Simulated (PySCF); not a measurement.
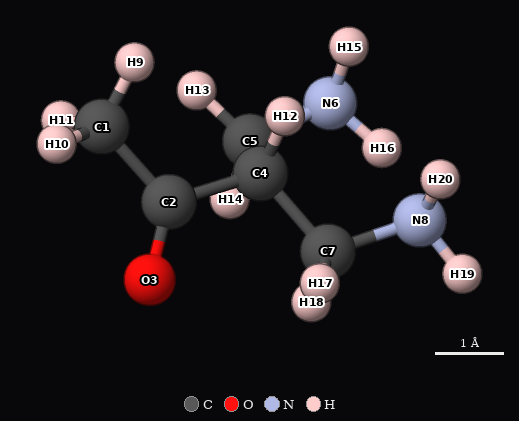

**Figure 1.** The structure (ball-and-stick view, seen at a tilt; atoms are numbered from 1 in the order of the input). Bond lengths as drawn: C–C 1.51 to 1.56 Å, C–H 1.09 to 1.10 Å, C–N 1.44 to 1.46 Å, C–O 1.21 Å and H–N 1.01 to 1.02 Å.

## Two runs on C5H12N2O

System: C5H12N2O, SMILES CC(=O)C(CN)CN.
Method of run 1: TDDFT PW91/IGLO-II, vertical, gas phase, core orbitals frozen in the response (PySCF 2.14.0).

The geometry comes from this level: GFN2-xTB. Text and figures count atoms from 1; the logs count them from 0 in places.

### Input file, run 1
```
{"job": {"kind": "uv", "xc": "PW91", "basis": "IGLO-II", "nstates": 3, "ntriplets": 0, "tda": false, "grid": 4}, "charge": 0, "multiplicity": 1}
C     -2.467471    -0.984491     0.092015
C     -1.051916    -1.188558    -0.393576
O     -0.766827    -2.058816    -1.179089
C     -0.031018    -0.204473     0.137576
C     -0.310105     1.197012    -0.480787
N      0.500120     2.268601     0.040544
C      1.390470    -0.680474    -0.185672
N      2.381519     0.107861     0.537097
H     -2.502118    -0.498490     1.062122
H     -2.979218    -1.942974     0.131351
H     -2.991717    -0.362250    -0.632377
H     -0.147553    -0.124359     1.224875
H     -1.358656     1.460689    -0.317733
H     -0.134341     1.137570    -1.558345
H      0.318389     2.399161     1.030558
H      1.482961     2.028529    -0.054363
H      1.454171    -1.758595     0.031805
H      1.572367    -0.552577    -1.255448
H      3.314655    -0.148360     0.233516
H      2.321141    -0.084328     1.532895
```

The first line tells a small driver script what to run in PySCF; the rest is the geometry in Å.

Command:
```bash
OMP_NUM_THREADS=1 python <driver script> task.json out
```

Hardware: 1 CPU thread, shared host.

### Output (run 1)
```
coarse grid: 16080 points
cycle   1  E = -382.2077592669  dE =  8.056e-01  |g| = 1.074e+00  |ddm| = 3.303e+00
cycle   2  E = -381.1202614080  dE =  1.087e+00  |g| = 2.486e+00  |ddm| = 4.206e+00
cycle   3  E = -382.3855231212  dE = -1.265e+00  |g| = 5.194e-01  |ddm| = 3.642e+00
cycle   4  E = -382.4415041998  dE = -5.598e-02  |g| = 1.478e-01  |ddm| = 5.064e-01
cycle   5  E = -382.4450578169  dE = -3.554e-03  |g| = 5.839e-02  |ddm| = 1.450e-01
cycle   6  E = -382.4457808617  dE = -7.230e-04  |g| = 1.632e-02  |ddm| = 6.808e-02
cycle   7  E = -382.4458436776  dE = -6.282e-05  |g| = 3.027e-03  |ddm| = 1.866e-02
cycle   8  E = -382.4458451754  dE = -1.498e-06  |g| = 1.534e-03  |ddm| = 3.734e-03
final grid: 415552 points
cycle   9  E = -382.4273376512  dE = -1.412e-04  |g| = 1.623e-02  |ddm| = 6.752e-02
cycle  10  E = -382.4271034586  dE =  2.342e-04  |g| = 3.784e-02  |ddm| = 3.615e-02
cycle  11  E = -382.4273785397  dE = -2.751e-04  |g| = 7.942e-03  |ddm| = 3.130e-02
cycle  12  E = -382.4273906465  dE = -1.211e-05  |g| = 1.051e-03  |ddm| = 6.446e-03
cycle  13  E = -382.4273908434  dE = -1.968e-07  |g| = 4.932e-04  |ddm| = 1.416e-03
cycle  14  E = -382.4273909002  dE = -5.679e-08  |g| = 8.468e-05  |ddm| = 5.151e-04
cycle  15  E = -382.4273909017  dE = -1.514e-09  |g| = 2.297e-05  |ddm| = 9.238e-05
cycle  16  E = -382.4273909018  dE = -9.743e-11  |g| = 8.776e-06  |ddm| = 2.297e-05
converged SCF energy = -382.4273909018

Static polarisability (au): isotropic 79.680, principal 65.669 80.444 92.927

Singlet excitations
state   eV       nm        f      main configurations
  1   3.4766    356.6   0.03565   H->L 0.98
  2   4.1034    302.1   0.00151   H-1->L 0.98
  3   4.7683    260.0   0.01561   H-2->L 0.97
```

The input of run 2 differs as follows (lines with − go, lines with + come):
```diff
-"xc": "PW91"
-"basis": "IGLO-II"
-"nstates": 3
+"xc": "WP04"
+"basis": "def2-SVPD"
+"nstates": 25
+"scf": {"conv": 1e-11}
```

Predict how the results change.

The total energies belong to different models, so their difference says nothing on which is more stable or more accurate. The HOMO goes from −4.84 to −7.50 eV. The LUMO goes from −1.54 to −2.79 eV. The dipole moment goes from 2.71 to 2.81 D. The lowest excitation goes from 3.48 to 4.25 eV. The strongest computed line goes from 3.48 to 4.25 eV (the strongest in each run, whichever transition that is). The functional changes from PW91 to WP04. The SCF takes 13 iterations against 16. The basis functions go from 248 to 259.

### Output (run 2)
```
final grid: 415552 points
cycle   1  E = -390.9039055995  dE =  8.375e-01  |g| = 1.222e+00  |ddm| = 8.080e+00
cycle   2  E = -389.9018029454  dE =  1.002e+00  |g| = 2.461e+00  |ddm| = 7.887e+00
cycle   3  E = -391.1742617411  dE = -1.272e+00  |g| = 4.466e-01  |ddm| = 6.181e+00
cycle   4  E = -391.2167133048  dE = -4.245e-02  |g| = 1.332e-01  |ddm| = 1.005e+00
cycle   5  E = -391.2200605706  dE = -3.347e-03  |g| = 4.265e-02  |ddm| = 3.024e-01
cycle   6  E = -391.2204817607  dE = -4.212e-04  |g| = 9.857e-03  |ddm| = 1.066e-01
cycle   7  E = -391.2205037597  dE = -2.200e-05  |g| = 2.187e-03  |ddm| = 2.574e-02
cycle   8  E = -391.2205046646  dE = -9.050e-07  |g| = 8.207e-04  |ddm| = 5.520e-03
cycle   9  E = -391.2205048116  dE = -1.470e-07  |g| = 1.724e-04  |ddm| = 1.423e-03
cycle  10  E = -391.2205048179  dE = -6.332e-09  |g| = 5.334e-05  |ddm| = 4.826e-04
cycle  11  E = -391.2205048185  dE = -5.552e-10  |g| = 2.261e-05  |ddm| = 1.772e-04
cycle  12  E = -391.2205048186  dE = -1.075e-10  |g| = 3.324e-06  |ddm| = 5.521e-05
cycle  13  E = -391.2205048186  dE = -1.819e-12  |g| = 2.448e-06  |ddm| = 1.412e-05
converged SCF energy = -391.2205048186

Static polarisability (au): isotropic 77.759, principal 64.878 78.912 89.486

Singlet excitations
state   eV       nm        f      main configurations
  1   4.2509    291.7   0.02878   H->L 0.78, H-1->L 0.17
  2   4.5253    274.0   0.01049   H-1->L 0.74, H->L 0.21
  3   5.5013    225.4   0.02088   H-2->L 0.90, H-1->L 0.09
  4   6.1536    201.5   0.01864   H->L+1 0.98
  5   6.5864    188.2   0.01173   H->L+2 0.92
  6   6.8824    180.1   0.01180   H-1->L+1 0.92
  7   6.9861    177.5   0.01074   H->L+3 0.97
  8   7.1267    174.0   0.00865   H->L+4 0.94
  9   7.2886    170.1   0.00582   H-1->L+2 0.84, H-2->L+1 0.11
 10   7.4409    166.6   0.00096   H-3->L 0.97
 11   7.5276    164.7   0.00428   H-2->L+1 0.80, H-1->L+2 0.12
 12   7.6529    162.0   0.00086   H->L+5 0.96
 13   7.7101    160.8   0.01431   H-1->L+3 0.91
 14   7.9387    156.2   0.00256   H-2->L+2 0.62, H-1->L+4 0.28
 15   7.9648    155.7   0.00344   H-1->L+4 0.63, H-2->L+2 0.26
 16   8.0505    154.0   0.00189   H->L+6 0.81
 17   8.0901    153.3   0.02650   H-4->L 0.46, H-5->L 0.39
 18   8.1511    152.1   0.02465   H->L+7 0.90
 19   8.2519    150.2   0.00251   H-6->L 0.88
 20   8.3236    149.0   0.00821   H-1->L+5 0.54, H-2->L+3 0.21, H->L+8 0.16
 21   8.3411    148.6   0.00376   H-2->L+3 0.64, H-1->L+5 0.17
 22   8.3475    148.5   0.00401   H->L+8 0.71, H-1->L+5 0.17
 23   8.5072    145.7   0.00778   H->L+9 0.88
 24   8.5574    144.9   0.00223   H-2->L+4 0.85
 25   8.6087    144.0   0.00323   H-7->L 0.82
```

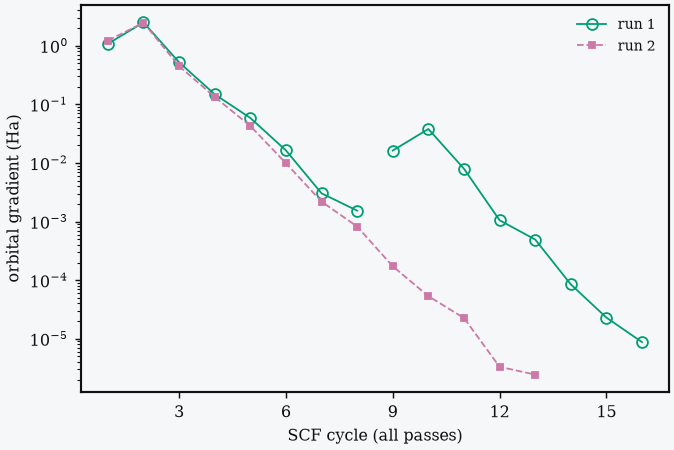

**Figure 2.** Convergence of the two runs: orbital gradient against the SCF cycle. A break in a curve parts two SCF passes (coarse and final grid). Run 1 takes 16 cycles in all, and run 2 takes 13.

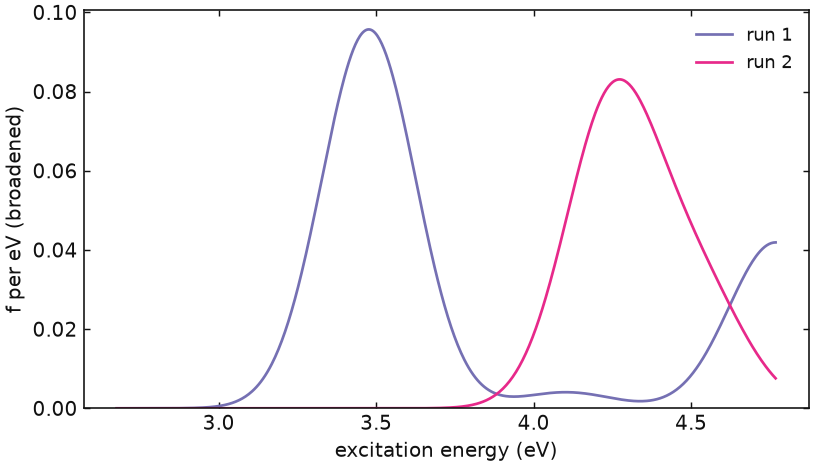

**Figure 3.** Absorption of the two runs from their computed states, each broadened by a Gaussian of 0.35 eV full width; the range ends where the shorter list of states ends.

### The two runs side by side

| quantity | run 1 | run 2 |
| --- | --- | --- |
| outcome | converged | converged |
| total energy (hartree) | −382.427391 | −391.220505 |
| HOMO (eV) | −4.84 | −7.50 |
| LUMO (eV) | −1.54 | −2.79 |
| dipole moment (D) | 2.71 | 2.81 |
| lowest excitation (eV) | 3.48 | 4.25 |
| SCF iterations | 16 | 13 |
| strongest computed line (eV) | 3.48 | 4.25 |
| basis functions | 248 | 259 |
| wall time (shared host) | 60 s | 1.7 min |

Hardware used for the timed runs behind this: one thread of AMD EPYC 7R13. The machines were shared with other jobs.
